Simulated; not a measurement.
**GaAs: single-point calculation**

- system: GaAs (slab, 2 atoms in the cell)
- method: DFT LDA, scalar-relativistic, plane waves, PAW, PAW set soft_1, no spin polarisation

Figures and captions count atoms from 1; the log counts them from 0 in places.

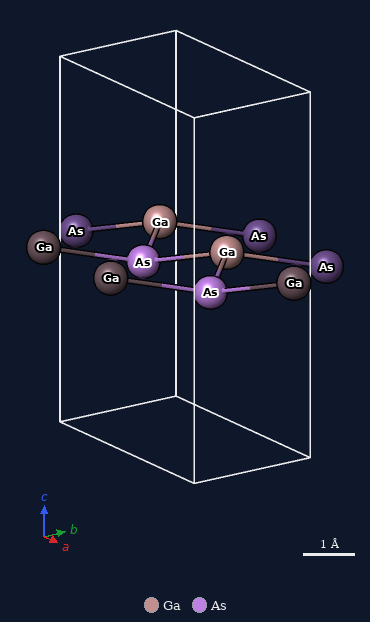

**Figure 1.** The structure as given in the input (ball-and-stick view of the 2 × 1 repeat of the cell, with the vacuum cut short, seen slightly off an axis; neighbours outside the cell are drawn fainter). An atom can appear more than once, as a periodic image. Near neighbours in the periodic cell (some may lie outside the picture): Ga has 3 As at 2.18 Å; As has 3 Ga at 2.18 Å.

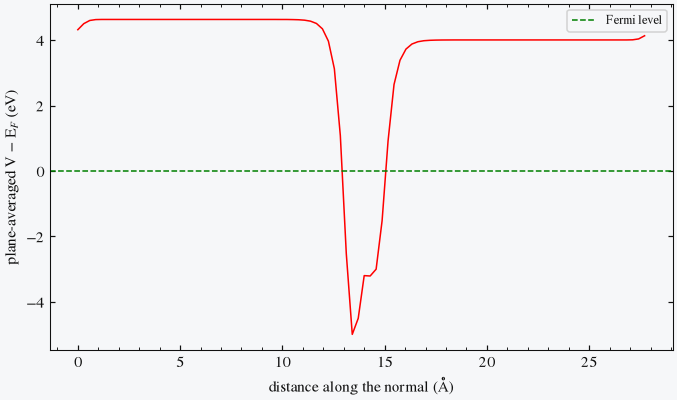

**Figure 2.** Plane average of the electrostatic potential energy of an electron across the cell, from the Fermi level. The vacuum level lies 4.01 eV above the Fermi level on the upper side and 4.63 eV on the lower.

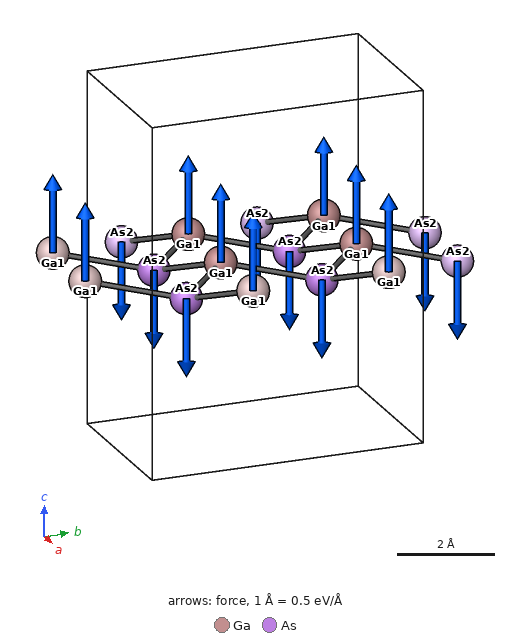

**Figure 3.** Forces on the atoms as blue arrows (ball-and-stick view of the 2 × 2 repeat of the cell, with the vacuum cut short, seen slightly off an axis; neighbours outside the cell are drawn fainter; atoms are numbered from 1 in the order of the input). The largest act on As2 (0.84 eV/Å); Ga1 (0.84 eV/Å). The geometry is not a stationary point of this energy.

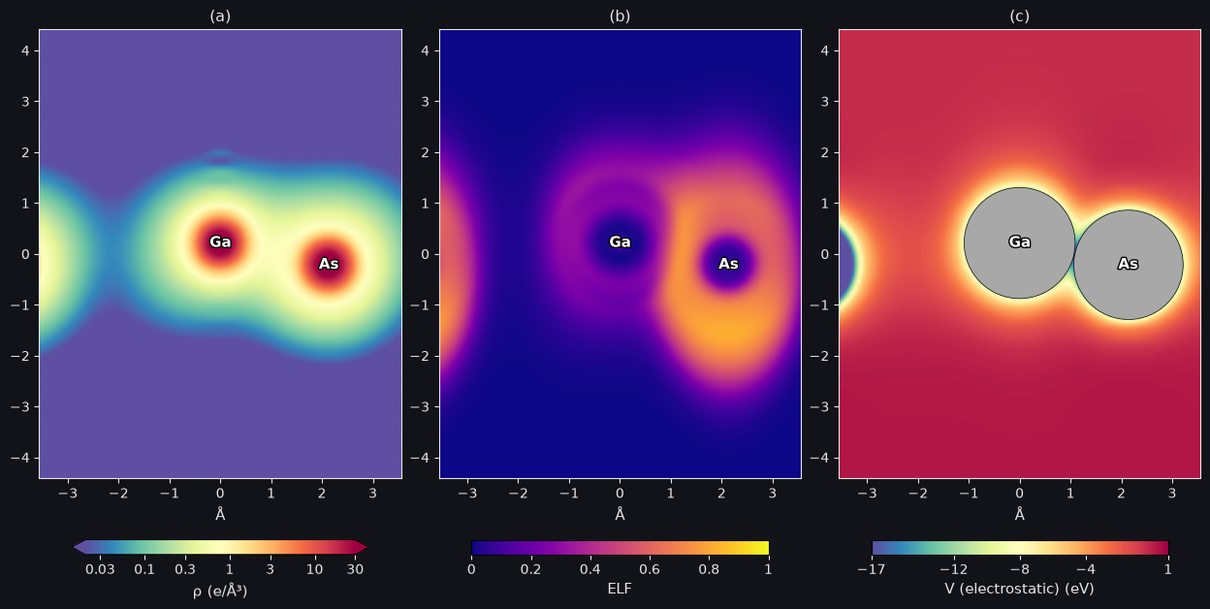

**Figure 4.** (a) valence charge density (pseudo); (b) ELF; (c) electrostatic potential energy of an electron on the (110) plane of the calculation cell, a cut from vacuum to vacuum. Grey discs, where drawn, cover atomic cores. Atoms in the plane: Ga and As. Ga–As (2.18 Å): ρ at the midpoint is about 0.73 e/Å³; the ELF is about 0.70 at the midpoint. The density dies away to nearly zero in the vacuum. Core electrons are frozen (PAW), so the fields are smoothed inside the atomic spheres.

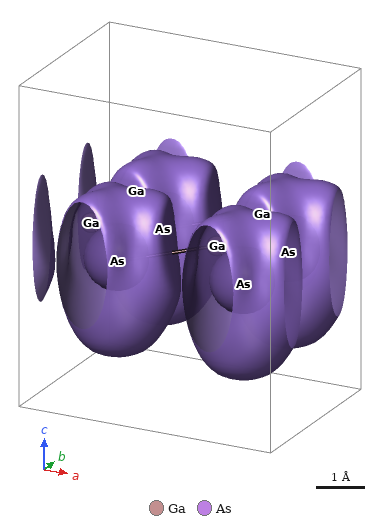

**Figure 5.** Isosurface of the electron localisation function at 0.55 (purple), seen slightly off an axis. Core shells and regions of very low density are left out. Sticks mark near contacts. Profiles from the grid: Ga–As (2.18 Å): the ELF is about 0.70 at the midpoint.

These pictures come from the run below.

The input:
```yaml
crystal:
  lattice:
    - [3.706, 0.0, 0.0]
    - [-1.853, 3.2094901464, 0.0]
    - [0.0, 0.0, 28.0]
  atoms:
    - { symbol: Ga, position: [0.3333333333, 0.6666666667, 0.5076607143] }
    - { symbol: As, position: [0.6666666667, 0.3333333333, 0.4923392857] }
  periodic: [true, true, false]
basis:
  ecutwfc: 420
kpoints:
  mp_grid: { grid: [12, 12, 1] }
hamiltonian:
  xc: lda
  pseudopotentials: { kind: paw, paw: { folder: soft_1 } }
scf:
  occupations: { method: gaussian, width: 0.02 }
output:
  forces: true
  stress: true
  eigenvalues: true
  write_density: true
  write_potential: true
  elf: true
  volumetric_format: npy
```

Launched with:
```bash
dft run input.yaml --threads 1 --pin off --max-ram 3072MiB --backend cpu --events-out ev --progress --plain --runs-dir out
```

Log:
```
Warning: [file] the record states the generating functional pbe (its physics header spells it `PBE`), which answers neither for hamiltonian.xc's functional nor for the lda family's — results may be inconsistent (PPs are generated against a specific XC)
Warning: [file] the record states the generating functional pbe (its physics header spells it `PBE`), which answers neither for hamiltonian.xc's functional nor for the lda family's — results may be inconsistent (PPs are generated against a specific XC)
Engine: dft, aarch64-unknown-linux-gnu
Pseudopotentials: kind: paw
Pseudopotential: Ga, paw, valence charge 13, recommended cutoff 420 eV (normal), [file]
Pseudopotential: As, paw, valence charge 15, recommended cutoff 420 eV (normal), [file]
Functional definition: SPW92
  exchange = slater_x
  correlation = pw_c
Crystal: 2 atoms, lattice volume = 333.042 Å³
Basis set: ecut = 420 eV, 6525 PW (Γ)
Bands: 18, of which v1, the nominal top of the filled ones, is band 14 counted from 1 (13 counted from 0)
Symmetry: 6 space group operations
Space group: P3m1 (ITA 156), of the structure as read, at distance tolerance 6.9e-5 Å
k-points: 19 of 144 (time reversal used)
Non-local potential: Ga, projectors of the file, l = 0: 2, l = 1: 2, l = 2: 3, l = 3: 1
Non-local potential: As, projectors of the file, l = 0: 2, l = 1: 2, l = 2: 3, l = 3: 1
PAW form: soft (Blöchl's): semilocal exchange-correlation on the pseudo side does not see the compensation charge
PAW frozen core: Ga, regenerated for the run's functional, and the local potential with it (the file was generated under x = pbe(κ = 0.804, μ = 0.2195149727645171), c = pbe(β = 0.06672455060314922))
PAW frozen core: As, regenerated for the run's functional, and the local potential with it (the file was generated under x = pbe(κ = 0.804, μ = 0.2195149727645171), c = pbe(β = 0.06672455060314922))
PAW one-centre angular grid: Ga, 590 points (default); XC on 64 Gauss nodes
PAW one-centre angular grid: As, 590 points (default); XC on 64 Gauss nodes
Initial density: superposition of atomic densities (neutral atoms: chi_scale 0, normalization atom)
Initial wavefunctions: pseudopotential atomic-orbital guess
Functional: x = slater, c = lda
SCF iter   1: F=—  HF=-8480.263461 eV  |F-HF|=—  |Δ(HF+E_count)|=         —  Δρ=1.65e-2  dr2=1.44e0  ethr=3.10e-3  ⟨swp⟩=11.7  Hψ=2617  notcnv=0
preconditioner: auto → none  [insulator: Δε(μ)=2.607 eV  Ē_g=15.449 eV  σ=0.020 eV  W_gap=1.00  n_scr=16 (ndim 8)  ℏωp=8.6 eV  f_vac=0.813  D(μ)=0.00/eV (n_scr^D=0)  ε∞_Penn≈1.3]
SCF iter   2: F=—  HF=-8479.904491 eV  |F-HF|=—  |Δ(HF+E_count)|=   3.59e-1  Δρ=7.95e-3  dr2=5.96e-1  ethr=3.10e-3  ⟨swp⟩=4.5  Hψ=910  notcnv=0
SCF iter   3: F=—  HF=-8479.848544 eV  |F-HF|=—  |Δ(HF+E_count)|=   5.59e-2  Δρ=4.95e-3  dr2=3.44e-1  ethr=2.13e-3  ⟨swp⟩=4.9  Hψ=1300  notcnv=0
SCF iter   4: F=—  HF=-8479.788929 eV  |F-HF|=—  |Δ(HF+E_count)|=   5.96e-2  Δρ=2.19e-3  dr2=2.64e-2  ethr=1.23e-3  ⟨swp⟩=3.5  Hψ=722  notcnv=0
SCF iter   5: F=—  HF=-8479.783710 eV  |F-HF|=—  |Δ(HF+E_count)|=   5.22e-3  Δρ=7.45e-4  dr2=1.12e-3  ethr=9.43e-5  ⟨swp⟩=4.2  Hψ=809  notcnv=0
SCF iter   6: F=—  HF=-8479.784083 eV  |F-HF|=—  |Δ(HF+E_count)|=   3.73e-4  Δρ=1.49e-4  dr2=2.83e-5  ethr=4.01e-6  ⟨swp⟩=3.1  Hψ=815  notcnv=0
SCF iter   7: F=—  HF=-8479.784090 eV  |F-HF|=—  |Δ(HF+E_count)|=   7.17e-6  Δρ=6.71e-5  dr2=7.69e-6  ethr=1.01e-7  ⟨swp⟩=2.8  Hψ=731  notcnv=0
SCF iter   8: F=—  HF=-8479.784088 eV  |F-HF|=—  |Δ(HF+E_count)|=   2.16e-6  Δρ=8.61e-6  dr2=2.06e-7  ethr=2.75e-8  ⟨swp⟩=2.2  Hψ=527  notcnv=0
SCF iter   9: F=-8479.784088 eV  HF=-8479.784088 eV  |F-HF|=6.46e-8  |Δ(HF+E_count)|=   2.92e-7  Δρ=3.04e-6  dr2=5.50e-8  ethr=3.57e-10  ⟨swp⟩=17.8  Hψ=4142  notcnv=0
SCF 1 converged in 9 iterations: F = -8479.784088 eV  dr2 = 5.50e-8
  Residual-converged pass: ⟨swp⟩=1.1  Hψ=419  notcnv=0  max |occ|·‖R‖ = 7.0e-9 eV (tolerance 1.0e-8 eV)  dr2=5.50e-8  dr2_onsite=2.82e-8  max |Δocc| = 0.0e0
  greatest PAW one-centre occupation: 0.999 electrons in one spin orbital (limit 2), on the As atom at site 1 (counted from 0), in its partial waves of l = 2
WARN: The output density's exchange-correlation potential varies sharply where the density is thin. Do not read a vacuum level from v_tot or v_xc, or from such a field of the output density. On a cell that repeats whose density bears no net charge and no dipole along the vacuum's axis use v_es (v_loc + v_h of the components); under efield.dipole_correction with no amplitude use v_es + v_field, which holds any external_charges[].barrier, or the levels of the report's work_function block, which leave it out; under a non-zero efield.amplitude the vacuum is tilted and has no level; on a cell that repeats and bears such a dipole with no correction it is tilted too, and efield.dipole_correction with no amplitude gives each side of its ramp a level where efield: is served; in a cell that repeats whose density bears a net charge (total_charge, or a fill off its count) it is curved and has none; of a slab under crystal.periodic whose density bears no net charge use v_es, which has a level on each side, short of where the two are joined; of another it falls or rises all the way out and has none; of a slab beside external_charges read slab_vacuum_level instead, which it has where they leave it neutral. The grid or the basis barely resolves most such structure, and the values can differ between equally converged runs; as a rule a tighter scf.convergence.dr2_threshold does not remove it. Where the density itself ripples (under the LDA too) a higher basis.ecutwfc lessens it. The files hold the spikes' plane waves up to the density's cutoff. Files: v_tot_of_output_density and the like, and their columns of v_z.tsv (output.write_potential); v_xc_of_output_density and the like, and their columns of v_comp_z.tsv (output.write_potential_components). Measured: with its Gaussian average of σ = 0.25 Å subtracted twice, the exchange-correlation potential is over 0.1 eV at 114 of the grid points where the equally averaged density (valence and model cores) is under 1e-3 e/Å³, and 0.306 eV at the most among them, at an averaged density of 3.6e-5 e/Å³. The input density's (outcome.potential() and, of a run that writes arrays, v_tot and v_xc) is over 0.1 eV, so measured, at 114 points of its own thin density, 0.306 eV at the most. See output.write_potential in the manual, Limitations
SCF converged after 9 iterations
Free energy (F): -8479.784088 eV
Harris-Foulkes:  -8479.784088 eV  (|F-HF|=6.46e-8)
Internal energy: -8479.784088 eV  (E = F + TS)
E sigma→0 (E₀):  -8479.784088 eV
Fermi energy:    -4.318557 eV
--- Per-component energies (eV) ---
  E_band       = -682.962650
  E_kinetic    = 215.107796
  E_local      = -41440.294285  (includes V_loc(G=0)·N_el)
  E_nonlocal   = -481.670816
  E_hartree    = 20840.620618
  E_xc         = -135.528326
  E_vxc        = -133.159408  (∫ρ·V_xc dr)
  E_paw        = -3845.603130  (= ΣΔE_a)
  E_vpaw       = -524.174101  (= ΣTr[D̂ρ^β])
  E_aug_tail   = -0.000225  (compensation charges beyond the density's cutoff)
  E_ewald      = 16363.780570
  E_core_change = 3.803710  (= ΣΔE_core)
  E_smearing   = -0.000000  (= −TS)
  E_closure    = -0.000000  (closes the sum)
  Σ components = -8479.784088   (vs F -8479.784088, Δ=0.00e0)
--- Forces (eV/Å), atoms counted from 1 ---
  atom   1  Ga     0.00000000     0.00000000     0.83560127
  atom   2  As     0.00000000     0.00000000    -0.83575499
  max |Σ_I F_I| component: 1.54e-4 eV/Å
--- 2D stress c σ (N/m, compression-positive) ---
        9.165766       0.000000       0.000000
        0.000000       9.165766       0.000000
        0.000000       0.000000       0.000000
  P = ½ c Tr σ = 9.1658 N/m
--- Band table (eV; the first three rows and the last of 19) ---
  k-point 0: bands = ["-40.0759", "-40.0759", "-40.0130", "-40.0111", "-40.0111", "-20.2908", "-20.1303", "-20.1303", "-19.9633", "-19.9633", "-17.6604", "-8.3030", "-5.2881", "-5.2881", "-2.7895", "-1.5940 (-1.5940°)", "-0.2720", "0.1105"]
  k-point 1: bands = ["-40.0760", "-40.0757", "-40.0128", "-40.0112", "-40.0111", "-20.2885", "-20.1252", "-20.1243", "-19.9657", "-19.9634", "-17.5809", "-8.2272", "-6.1505", "-5.4920", "-2.3052", "-1.3228 (-1.3228°)", "-0.1740", "0.1445"]
  k-point 2: bands = ["-40.0764", "-40.0752", "-40.0124", "-40.0114", "-40.0111", "-20.2864", "-20.1086", "-20.1079", "-19.9721", "-19.9635", "-17.3422", "-8.1747", "-7.4612", "-5.9637", "-1.9490", "-1.2201 (-1.2201°)", "0.1077", "0.4212"]
  k-point 18: bands = ["-40.0758", "-40.0753", "-40.0119", "-40.0117", "-40.0100", "-20.2906", "-20.0432", "-20.0342", "-19.9878", "-19.9733", "-15.2014", "-12.1082", "-9.5930", "-5.3542", "-3.3491", "0.2517", "2.4281", "2.6768"]
  ° read free of the cell's end (the report's vacuum.weakly_bound_levels)
```

Key numbers:

- outcome: converged
- electrons treated: 28
- free energy: −8479.7841 eV
- work function, top face: 4.01 eV
- work function, bottom face: 4.63 eV
- Fermi energy: −4.319 eV
- gap on the k-point mesh: 1.94 eV
- work function (upper face): 4.01 eV
- largest force (length of the vector): 0.836 eV/Å
- hardware: 1 thread of Arm Neoverse V1, 24 GiB of memory available, shared host
- wall time: 19 s
- peak memory: 0.45 GiB

The program warns: the PAW datasets were made with another functional; the exchange-correlation potential is rough where the density is thin.
